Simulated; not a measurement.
# Molecular dynamics, with input and output: CH$_{7}$ClSi (part 1 of 5)

CH$_{7}$ClSi, computed with RKS revPBE/6-31G*.

It belongs to a series of runs on one base structure; here: dynamics from the highest image of the converged band. Figures and captions count atoms from 1; the log counts them from 0 in places.

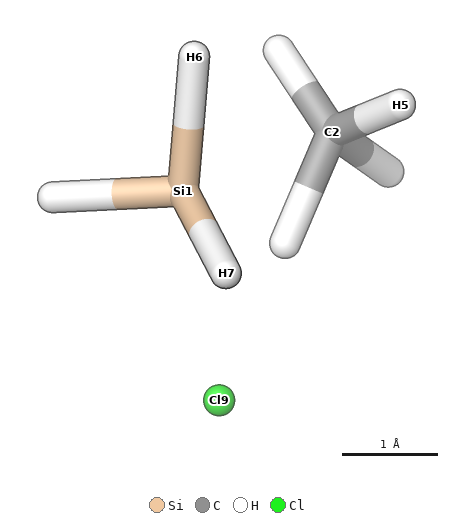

Figure 1. The starting structure (stick view, seen at a tilt; atoms are numbered from 1 in the order of the input). Bond lengths as drawn: C–H 1.10 to 1.27 Å and H–Si 1.49 to 1.51 Å.

### Input file
```yaml
crystal:
  periodic: [false, false, false]
  atoms:
    - { symbol: Si, position_ang: [-0.249978, 0.142656, 0.041675] }
    - { symbol: C, position_ang: [0.007513, -0.029532, 2.19907] }
    - { symbol: H, position_ang: [-0.614034, -0.09666, 3.115878] }
    - { symbol: H, position_ang: [0.596053, -0.95719, 2.142417] }
    - { symbol: H, position_ang: [0.636989, 0.867214, 2.295385] }
    - { symbol: H, position_ang: [1.263462, 0.101931, 0.006431] }
    - { symbol: H, position_ang: [-0.599667, 1.505094, -0.442743] }
    - { symbol: H, position_ang: [-0.67542, -1.102305, -0.65287] }
    - { symbol: Cl, position_ang: [-2.757335, 0.16447, 0.891666] }
    - { symbol: H, position_ang: [-1.131982, 0.05542, 1.647493] }
basis:
  gaussian: { orbitals: "6-31G*" }
hamiltonian:
  xc: revpbe
md:
  timestep: 0.5
  n_steps: 200
  ensemble: nve
  temperature: 100.0
  initial_velocities: maxwell_boltzmann
  seed: 4874
```

Launched with:
```bash
dft run input.yaml --threads 1 --pin off --max-ram 2048MiB --backend cpu --events-out ev --progress --plain --runs-dir out
```

### What the program printed
```
Engine: dft, aarch64-unknown-linux-gnu
Functional definition: revPBE
  parameter kappa = 1.245
  parameter beta = 0.06672455060314922
  exchange = pbe_x(kappa = kappa, mu = beta*pi^2/3)
  correlation = pbe_c(beta = beta)
920 factors; their error is unknown
mean field evaluation 1: about -21540.3894 eV, gradient 4.0e1 eV
mean field evaluation 2: about -21536.8437 eV, gradient 5.2e1 eV
mean field evaluation 4: about -21544.3686 eV, gradient 2.6e0 eV
mean field evaluation 8: about -21544.3900 eV, gradient 2.0e-2 eV
mean field evaluation 16: about -21544.3297 eV, gradient 2.0e-5 eV
mean field -21544.32968522 eV, -791.7395126606 hartree, gradient 2.0e-5 eV, S^2 0.000000; 0 other end points of the search recorded, 0 dependent functions left out
the calculation of the forces begins
reference -21544.32972375 eV, -791.7395140767 hartree; 22, 22 occupied and 45, 45 virtual orbitals, 920 factors
md step     0: t =     0.00 fs  T =   100.0 K  F+E_penalty+E_count = -21544.32968522 eV  E_kin = 0.103408 eV  conserved = -21544.22627722 eV  (25 SCF iters)
these checks for a lower state are left out or cut short: starts, cluster_reference, orbital_swaps, neighbouring_geometries, increment
920 factors; their error is unknown
mean field -21544.32754508 eV, -791.7394340121 hartree, gradient 1.7e-5 eV, S^2 0.000000; 0 other end points of the search recorded, 0 dependent functions left out
the calculation of the forces begins
reference -21544.32758363 eV, -791.7394354285 hartree; 22, 22 occupied and 45, 45 virtual orbitals, 920 factors
md step     1: t =     0.50 fs  T =    98.0 K  F+E_penalty+E_count = -21544.32754508 eV  E_kin = 0.101293 eV  conserved = -21544.22625166 eV  (29 SCF iters)
[... from here on the SCF iterations and repeated set-up lines of each step are left out, up to the last step ...]
md step     2: t =     1.00 fs  T =    92.0 K  F+E_penalty+E_count = -21544.32128809 eV  E_kin = 0.095126 eV  conserved = -21544.22616241 eV  (29 SCF iters)
md step     3: t =     1.50 fs  T =    83.5 K  F+E_penalty+E_count = -21544.31234253 eV  E_kin = 0.086310 eV  conserved = -21544.22603280 eV  (28 SCF iters)
md step     4: t =     2.00 fs  T =    74.3 K  F+E_penalty+E_count = -21544.30275653 eV  E_kin = 0.076855 eV  conserved = -21544.22590132 eV  (29 SCF iters)
md step     5: t =     2.50 fs  T =    66.5 K  F+E_penalty+E_count = -21544.29459878 eV  E_kin = 0.068790 eV  conserved = -21544.22580840 eV  (29 SCF iters)
md step     6: t =     3.00 fs  T =    61.5 K  F+E_penalty+E_count = -21544.28933303 eV  E_kin = 0.063552 eV  conserved = -21544.22578104 eV  (29 SCF iters)
md step     7: t =     3.50 fs  T =    59.6 K  F+E_penalty+E_count = -21544.28740448 eV  E_kin = 0.061583 eV  conserved = -21544.22582111 eV  (27 SCF iters)
md step     8: t =     4.00 fs  T =    60.2 K  F+E_penalty+E_count = -21544.28820259 eV  E_kin = 0.062295 eV  conserved = -21544.22590726 eV  (29 SCF iters)
md step     9: t =     4.50 fs  T =    62.3 K  F+E_penalty+E_count = -21544.29039098 eV  E_kin = 0.064387 eV  conserved = -21544.22600420 eV  (28 SCF iters)
md step    10: t =     5.00 fs  T =    64.2 K  F+E_penalty+E_count = -21544.29244917 eV  E_kin = 0.066371 eV  conserved = -21544.22607831 eV  (28 SCF iters)
md step    11: t =     5.50 fs  T =    64.9 K  F+E_penalty+E_count = -21544.29319866 eV  E_kin = 0.067090 eV  conserved = -21544.22610880 eV  (28 SCF iters)
md step    12: t =     6.00 fs  T =    63.9 K  F+E_penalty+E_count = -21544.29213606 eV  E_kin = 0.066044 eV  conserved = -21544.22609183 eV  (28 SCF iters)
md step    13: t =     6.50 fs  T =    61.4 K  F+E_penalty+E_count = -21544.28950116 eV  E_kin = 0.063463 eV  conserved = -21544.22603839 eV  (29 SCF iters)
md step    14: t =     7.00 fs  T =    58.2 K  F+E_penalty+E_count = -21544.28611057 eV  E_kin = 0.060142 eV  conserved = -21544.22596829 eV  (29 SCF iters)
md step    15: t =     7.50 fs  T =    55.3 K  F+E_penalty+E_count = -21544.28304902 eV  E_kin = 0.057145 eV  conserved = -21544.22590360 eV  (29 SCF iters)
md step    16: t =     8.00 fs  T =    53.6 K  F+E_penalty+E_count = -21544.28132344 eV  E_kin = 0.055461 eV  conserved = -21544.22586259 eV  (21 SCF iters)
md step    17: t =     8.50 fs  T =    53.9 K  F+E_penalty+E_count = -21544.28157168 eV  E_kin = 0.055715 eV  conserved = -21544.22585623 eV  (21 SCF iters)
md step    18: t =     9.00 fs  T =    56.1 K  F+E_penalty+E_count = -21544.28388702 eV  E_kin = 0.058001 eV  conserved = -21544.22588619 eV  (27 SCF iters)
md step    19: t =     9.50 fs  T =    59.8 K  F+E_penalty+E_count = -21544.28779182 eV  E_kin = 0.061847 eV  conserved = -21544.22594455 eV  (28 SCF iters)
md step    20: t =    10.00 fs  T =    64.2 K  F+E_penalty+E_count = -21544.29236478 eV  E_kin = 0.066350 eV  conserved = -21544.22601517 eV  (28 SCF iters)
md step    21: t =    10.50 fs  T =    68.1 K  F+E_penalty+E_count = -21544.29649687 eV  E_kin = 0.070419 eV  conserved = -21544.22607752 eV  (28 SCF iters)
md step    22: t =    11.00 fs  T =    70.7 K  F+E_penalty+E_count = -21544.29921663 eV  E_kin = 0.073105 eV  conserved = -21544.22611177 eV  (28 SCF iters)
md step    23: t =    11.50 fs  T =    71.5 K  F+E_penalty+E_count = -21544.29999642 eV  E_kin = 0.073890 eV  conserved = -21544.22610598 eV  (28 SCF iters)
md step    24: t =    12.00 fs  T =    70.5 K  F+E_penalty+E_count = -21544.29893289 eV  E_kin = 0.072871 eV  conserved = -21544.22606200 eV  (29 SCF iters)
md step    25: t =    12.50 fs  T =    68.4 K  F+E_penalty+E_count = -21544.29671456 eV  E_kin = 0.070718 eV  conserved = -21544.22599645 eV  (29 SCF iters)
md step    26: t =    13.00 fs  T =    66.2 K  F+E_penalty+E_count = -21544.29435838 eV  E_kin = 0.068422 eV  conserved = -21544.22593623 eV  (28 SCF iters)
md step    27: t =    13.50 fs  T =    64.7 K  F+E_penalty+E_count = -21544.29279396 eV  E_kin = 0.066886 eV  conserved = -21544.22590761 eV  (27 SCF iters)
md step    28: t =    14.00 fs  T =    64.3 K  F+E_penalty+E_count = -21544.29246191 eV  E_kin = 0.066538 eV  conserved = -21544.22592408 eV  (29 SCF iters)
md step    29: t =    14.50 fs  T =    64.9 K  F+E_penalty+E_count = -21544.29310861 eV  E_kin = 0.067129 eV  conserved = -21544.22597962 eV  (28 SCF iters)
md step    30: t =    15.00 fs  T =    65.6 K  F+E_penalty+E_count = -21544.29387960 eV  E_kin = 0.067829 eV  conserved = -21544.22605082 eV  (28 SCF iters)
md step    31: t =    15.50 fs  T =    65.3 K  F+E_penalty+E_count = -21544.29367758 eV  E_kin = 0.067570 eV  conserved = -21544.22610718 eV  (29 SCF iters)
md step    32: t =    16.00 fs  T =    63.3 K  F+E_penalty+E_count = -21544.29163134 eV  E_kin = 0.065508 eV  conserved = -21544.22612381 eV  (28 SCF iters)
md step    33: t =    16.50 fs  T =    59.4 K  F+E_penalty+E_count = -21544.28748327 eV  E_kin = 0.061393 eV  conserved = -21544.22609024 eV  (29 SCF iters)
md step    34: t =    17.00 fs  T =    53.9 K  F+E_penalty+E_count = -21544.28175412 eV  E_kin = 0.055741 eV  conserved = -21544.22601328 eV  (28 SCF iters)
md step    35: t =    17.50 fs  T =    48.1 K  F+E_penalty+E_count = -21544.27564161 eV  E_kin = 0.049728 eV  conserved = -21544.22591352 eV  (28 SCF iters)
md step    36: t =    18.00 fs  T =    43.4 K  F+E_penalty+E_count = -21544.27070544 eV  E_kin = 0.044888 eV  conserved = -21544.22581741 eV  (22 SCF iters)
md step    37: t =    18.50 fs  T =    41.3 K  F+E_penalty+E_count = -21544.26845201 eV  E_kin = 0.042702 eV  conserved = -21544.22575006 eV  (22 SCF iters)
md step    38: t =    19.00 fs  T =    42.8 K  F+E_penalty+E_count = -21544.26993977 eV  E_kin = 0.044211 eV  conserved = -21544.22572872 eV  (27 SCF iters)
md step    39: t =    19.50 fs  T =    48.1 K  F+E_penalty+E_count = -21544.27550538 eV  E_kin = 0.049746 eV  conserved = -21544.22575914 eV  (22 SCF iters)
md step    40: t =    20.00 fs  T =    56.9 K  F+E_penalty+E_count = -21544.28466897 eV  E_kin = 0.058834 eV  conserved = -21544.22583516 eV  (27 SCF iters)
md step    41: t =    20.50 fs  T =    68.0 K  F+E_penalty+E_count = -21544.29623083 eV  E_kin = 0.070290 eV  conserved = -21544.22594039 eV  (27 SCF iters)
md step    42: t =    21.00 fs  T =    79.8 K  F+E_penalty+E_count = -21544.30853426 eV  E_kin = 0.082483 eV  conserved = -21544.22605095 eV  (28 SCF iters)
md step    43: t =    21.50 fs  T =    90.6 K  F+E_penalty+E_count = -21544.31984131 eV  E_kin = 0.093700 eV  conserved = -21544.22614164 eV  (28 SCF iters)
md step    44: t =    22.00 fs  T =    99.2 K  F+E_penalty+E_count = -21544.32873673 eV  E_kin = 0.102546 eV  conserved = -21544.22619059 eV  (27 SCF iters)
md step    45: t =    22.50 fs  T =   104.7 K  F+E_penalty+E_count = -21544.33446817 eV  E_kin = 0.108281 eV  conserved = -21544.22618676 eV  (27 SCF iters)
md step    46: t =    23.00 fs  T =   107.3 K  F+E_penalty+E_count = -21544.33711988 eV  E_kin = 0.110986 eV  conserved = -21544.22613365 eV  (27 SCF iters)
md step    47: t =    23.50 fs  T =   107.8 K  F+E_penalty+E_count = -21544.33755418 eV  E_kin = 0.111504 eV  conserved = -21544.22604988 eV  (28 SCF iters)
md step    48: t =    24.00 fs  T =   107.5 K  F+E_penalty+E_count = -21544.33711869 eV  E_kin = 0.111155 eV  conserved = -21544.22596356 eV  (27 SCF iters)
md step    49: t =    24.50 fs  T =   107.6 K  F+E_penalty+E_count = -21544.33720878 eV  E_kin = 0.111307 eV  conserved = -21544.22590190 eV  (28 SCF iters)
md step    50: t =    25.00 fs  T =   109.2 K  F+E_penalty+E_count = -21544.33884520 eV  E_kin = 0.112965 eV  conserved = -21544.22588038 eV  (27 SCF iters)
md step    51: t =    25.50 fs  T =   112.7 K  F+E_penalty+E_count = -21544.34243064 eV  E_kin = 0.116533 eV  conserved = -21544.22589721 eV  (28 SCF iters)
md step    52: t =    26.00 fs  T =   117.8 K  F+E_penalty+E_count = -21544.34777037 eV  E_kin = 0.121835 eV  conserved = -21544.22593567 eV  (27 SCF iters)
md step    53: t =    26.50 fs  T =   124.1 K  F+E_penalty+E_count = -21544.35432067 eV  E_kin = 0.128347 eV  conserved = -21544.22597343 eV  (27 SCF iters)
md step    54: t =    27.00 fs  T =   131.1 K  F+E_penalty+E_count = -21544.36152798 eV  E_kin = 0.135535 eV  conserved = -21544.22599325 eV  (27 SCF iters)
md step    55: t =    27.50 fs  T =   138.4 K  F+E_penalty+E_count = -21544.36909826 eV  E_kin = 0.143109 eV  conserved = -21544.22598919 eV  (28 SCF iters)
md step    56: t =    28.00 fs  T =   146.1 K  F+E_penalty+E_count = -21544.37709437 eV  E_kin = 0.151127 eV  conserved = -21544.22596713 eV  (28 SCF iters)
md step    57: t =    28.50 fs  T =   154.6 K  F+E_penalty+E_count = -21544.38585428 eV  E_kin = 0.159914 eV  conserved = -21544.22593980 eV  (27 SCF iters)
md step    58: t =    29.00 fs  T =   164.3 K  F+E_penalty+E_count = -21544.39580467 eV  E_kin = 0.169885 eV  conserved = -21544.22591947 eV  (26 SCF iters)
md step    59: t =    29.50 fs  T =   175.4 K  F+E_penalty+E_count = -21544.40727343 eV  E_kin = 0.181360 eV  conserved = -21544.22591297 eV  (27 SCF iters)
md step    60: t =    30.00 fs  T =   188.0 K  F+E_penalty+E_count = -21544.42037670 eV  E_kin = 0.194456 eV  conserved = -21544.22592073 eV  (28 SCF iters)
md step    61: t =    30.50 fs  T =   202.2 K  F+E_penalty+E_count = -21544.43500324 eV  E_kin = 0.209064 eV  conserved = -21544.22593885 eV  (28 SCF iters)
md step    62: t =    31.00 fs  T =   217.5 K  F+E_penalty+E_count = -21544.45087435 eV  E_kin = 0.224914 eV  conserved = -21544.22596065 eV  (28 SCF iters)
md step    63: t =    31.50 fs  T =   233.7 K  F+E_penalty+E_count = -21544.46764660 eV  E_kin = 0.241667 eV  conserved = -21544.22597950 eV  (28 SCF iters)
md step    64: t =    32.00 fs  T =   250.5 K  F+E_penalty+E_count = -21544.48502300 eV  E_kin = 0.259034 eV  conserved = -21544.22598884 eV  (27 SCF iters)
md step    65: t =    32.50 fs  T =   267.7 K  F+E_penalty+E_count = -21544.50285644 eV  E_kin = 0.276872 eV  conserved = -21544.22598423 eV  (28 SCF iters)
md step    66: t =    33.00 fs  T =   285.5 K  F+E_penalty+E_count = -21544.52122453 eV  E_kin = 0.295260 eV  conserved = -21544.22596405 eV  (28 SCF iters)
md step    67: t =    33.50 fs  T =   304.2 K  F+E_penalty+E_count = -21544.54045546 eV  E_kin = 0.314524 eV  conserved = -21544.22593113 eV  (27 SCF iters)
md step    68: t =    34.00 fs  T =   324.1 K  F+E_penalty+E_count = -21544.56107915 eV  E_kin = 0.335185 eV  conserved = -21544.22589371 eV  (28 SCF iters)
md step    69: t =    34.50 fs  T =   346.0 K  F+E_penalty+E_count = -21544.58369095 eV  E_kin = 0.357826 eV  conserved = -21544.22586522 eV  (27 SCF iters)
md step    70: t =    35.00 fs  T =   370.3 K  F+E_penalty+E_count = -21544.60874227 eV  E_kin = 0.382882 eV  conserved = -21544.22586031 eV  (27 SCF iters)
md step    71: t =    35.50 fs  T =   396.9 K  F+E_penalty+E_count = -21544.63631373 eV  E_kin = 0.410424 eV  conserved = -21544.22588972 eV  (28 SCF iters)
md step    72: t =    36.00 fs  T =   425.5 K  F+E_penalty+E_count = -21544.66595192 eV  E_kin = 0.439997 eV  conserved = -21544.22595515 eV  (27 SCF iters)
md step    73: t =    36.50 fs  T =   455.1 K  F+E_penalty+E_count = -21544.69665162 eV  E_kin = 0.470606 eV  conserved = -21544.22604559 eV  (27 SCF iters)
md step    74: t =    37.00 fs  T =   484.4 K  F+E_penalty+E_count = -21544.72703677 eV  E_kin = 0.500899 eV  conserved = -21544.22613763 eV  (27 SCF iters)
md step    75: t =    37.50 fs  T =   512.1 K  F+E_penalty+E_count = -21544.75573277 eV  E_kin = 0.529533 eV  conserved = -21544.22620003 eV  (28 SCF iters)
md step    76: t =    38.00 fs  T =   537.3 K  F+E_penalty+E_count = -21544.78184856 eV  E_kin = 0.555644 eV  conserved = -21544.22620454 eV  (27 SCF iters)
md step    77: t =    38.50 fs  T =   560.2 K  F+E_penalty+E_count = -21544.80540908 eV  E_kin = 0.579272 eV  conserved = -21544.22613701 eV  (27 SCF iters)
md step    78: t =    39.00 fs  T =   581.7 K  F+E_penalty+E_count = -21544.82755415 eV  E_kin = 0.601546 eV  conserved = -21544.22600806 eV  (27 SCF iters)
md step    79: t =    39.50 fs  T =   603.9 K  F+E_penalty+E_count = -21544.85035767 eV  E_kin = 0.624504 eV  conserved = -21544.22585392 eV  (28 SCF iters)
md step    80: t =    40.00 fs  T =   629.1 K  F+E_penalty+E_count = -21544.87626205 eV  E_kin = 0.650537 eV  conserved = -21544.22572525 eV  (27 SCF iters)
md step    81: t =    40.50 fs  T =   659.2 K  F+E_penalty+E_count = -21544.90730427 eV  E_kin = 0.681639 eV  conserved = -21544.22566481 eV  (27 SCF iters)
md step    82: t =    41.00 fs  T =   695.1 K  F+E_penalty+E_count = -21544.94445152 eV  E_kin = 0.718761 eV  conserved = -21544.22569089 eV  (27 SCF iters)
md step    83: t =    41.50 fs  T =   736.4 K  F+E_penalty+E_count = -21544.98732568 eV  E_kin = 0.761538 eV  conserved = -21544.22578818 eV  (27 SCF iters)
md step    84: t =    42.00 fs  T =   781.9 K  F+E_penalty+E_count = -21545.03442609 eV  E_kin = 0.808507 eV  conserved = -21544.22591926 eV  (27 SCF iters)
md step    85: t =    42.50 fs  T =   829.4 K  F+E_penalty+E_count = -21545.08370517 eV  E_kin = 0.857663 eV  conserved = -21544.22604176 eV  (27 SCF iters)
md step    86: t =    43.00 fs  T =   877.2 K  F+E_penalty+E_count = -21545.13322918 eV  E_kin = 0.907105 eV  conserved = -21544.22612386 eV  (27 SCF iters)
md step    87: t =    43.50 fs  T =   924.0 K  F+E_penalty+E_count = -21545.18168192 eV  E_kin = 0.955530 eV  conserved = -21544.22615190 eV  (27 SCF iters)
md step    88: t =    44.00 fs  T =   969.4 K  F+E_penalty+E_count = -21545.22859478 eV  E_kin = 1.002466 eV  conserved = -21544.22612877 eV  (27 SCF iters)
md step    89: t =    44.50 fs  T =  1013.7 K  F+E_penalty+E_count = -21545.27431419 eV  E_kin = 1.048246 eV  conserved = -21544.22606862 eV  (27 SCF iters)
md step    90: t =    45.00 fs  T =  1057.7 K  F+E_penalty+E_count = -21545.31978124 eV  E_kin = 1.093790 eV  conserved = -21544.22599165 eV  (27 SCF iters)
md step    91: t =    45.50 fs  T =  1102.7 K  F+E_penalty+E_count = -21545.36620763 eV  E_kin = 1.140288 eV  conserved = -21544.22592005 eV  (27 SCF iters)
md step    92: t =    46.00 fs  T =  1149.7 K  F+E_penalty+E_count = -21545.41471762 eV  E_kin = 1.188843 eV  conserved = -21544.22587509 eV  (27 SCF iters)
md step    93: t =    46.50 fs  T =  1199.3 K  F+E_penalty+E_count = -21545.46601219 eV  E_kin = 1.240139 eV  conserved = -21544.22587321 eV  (26 SCF iters)
md step    94: t =    47.00 fs  T =  1251.5 K  F+E_penalty+E_count = -21545.52011692 eV  E_kin = 1.294196 eV  conserved = -21544.22592127 eV  (27 SCF iters)
md step    95: t =    47.50 fs  T =  1305.8 K  F+E_penalty+E_count = -21545.57629025 eV  E_kin = 1.350278 eV  conserved = -21544.22601183 eV  (27 SCF iters)
md step    96: t =    48.00 fs  T =  1360.7 K  F+E_penalty+E_count = -21545.63316816 eV  E_kin = 1.407050 eV  conserved = -21544.22611791 eV  (27 SCF iters)
md step    97: t =    48.50 fs  T =  1414.8 K  F+E_penalty+E_count = -21545.68918620 eV  E_kin = 1.462986 eV  conserved = -21544.22620006 eV  (26 SCF iters)
md step    98: t =    49.00 fs  T =  1467.0 K  F+E_penalty+E_count = -21545.74318916 eV  E_kin = 1.516969 eV  conserved = -21544.22622041 eV  (26 SCF iters)
md step    99: t =    49.50 fs  T =  1517.1 K  F+E_penalty+E_count = -21545.79500411 eV  E_kin = 1.568843 eV  conserved = -21544.22616139 eV  (26 SCF iters)
md step   100: t =    50.00 fs  T =  1566.3 K  F+E_penalty+E_count = -21545.84567525 eV  E_kin = 1.619632 eV  conserved = -21544.22604303 eV  (26 SCF iters)
md step   101: t =    50.50 fs  T =  1616.1 K  F+E_penalty+E_count = -21545.89713418 eV  E_kin = 1.671215 eV  conserved = -21544.22591918 eV  (27 SCF iters)
md step   102: t =    51.00 fs  T =  1668.6 K  F+E_penalty+E_count = -21545.95136477 eV  E_kin = 1.725512 eV  conserved = -21544.22585268 eV  (27 SCF iters)
md step   103: t =    51.50 fs  T =  1724.8 K  F+E_penalty+E_count = -21546.00944542 eV  E_kin = 1.783564 eV  conserved = -21544.22588101 eV  (27 SCF iters)
md step   104: t =    52.00 fs  T =  1784.2 K  F+E_penalty+E_count = -21546.07098665 eV  E_kin = 1.844992 eV  conserved = -21544.22599438 eV  (27 SCF iters)
md step   105: t =    52.50 fs  T =  1845.2 K  F+E_penalty+E_count = -21546.13427536 eV  E_kin = 1.908131 eV  conserved = -21544.22614437 eV  (27 SCF iters)
md step   106: t =    53.00 fs  T =  1905.8 K  F+E_penalty+E_count = -21546.19700649 eV  E_kin = 1.970734 eV  conserved = -21544.22627280 eV  (27 SCF iters)
md step   107: t =    53.50 fs  T =  1963.9 K  F+E_penalty+E_count = -21546.25717542 eV  E_kin = 2.030835 eV  conserved = -21544.22634080 eV  (27 SCF iters)
md step   108: t =    54.00 fs  T =  2018.6 K  F+E_penalty+E_count = -21546.31370330 eV  E_kin = 2.087365 eV  conserved = -21544.22633870 eV  (27 SCF iters)
md step   109: t =    54.50 fs  T =  2069.8 K  F+E_penalty+E_count = -21546.36661297 eV  E_kin = 2.140332 eV  conserved = -21544.22628114 eV  (27 SCF iters)
md step   110: t =    55.00 fs  T =  2118.4 K  F+E_penalty+E_count = -21546.41681494 eV  E_kin = 2.190618 eV  conserved = -21544.22619646 eV  (27 SCF iters)
md step   111: t =    55.50 fs  T =  2165.8 K  F+E_penalty+E_count = -21546.46567479 eV  E_kin = 2.239561 eV  conserved = -21544.22611429 eV  (27 SCF iters)
md step   112: t =    56.00 fs  T =  2213.1 K  F+E_penalty+E_count = -21546.51453670 eV  E_kin = 2.288476 eV  conserved = -21544.22606039 eV  (27 SCF iters)
```

The revPBE/6-31G* dynamics run behind this (10 atoms in its input) took 6.3 min of wall time on one thread of Arm Neoverse V2, with a peak memory of 0.1 GiB. The host was shared, so the time is rough. The program was a development build.
